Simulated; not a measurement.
# Layer-resolved density of states of 1T-PtSeTe monolayer

The density of states of 1T-PtSeTe monolayer, projected onto the atoms of each layer (PBE-D3(BJ), 12 × 12 k-points in the plane). Symbols along the top name the layers, the dashed line is the valence edge. The brightest or darkest 1 % of values share one colour.

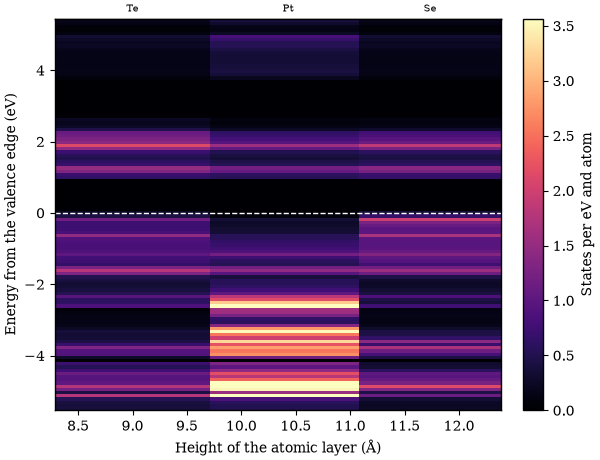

On this mesh of k-points the gap is 0.97 eV, and no layer has states in it. In the top 1 eV of the valence band the Se layer at 11.7 Å has the most states per atom (1.08 per eV), in the lowest 1 eV of the conduction band the Te layer at 9.0 Å (0.98). Spin–orbit coupling is left out. Whether such a sheet can be made isn't tested here.

Unless a measurement is named, the values are calculated.

Measured cost: 50 s on 2 threads of Arm Neoverse N1, shared host (SCF, bands and DOS, PBE-D3(BJ), TePtSe, 3 atoms, k-mesh 12×12×1, cutoff 420 eV).
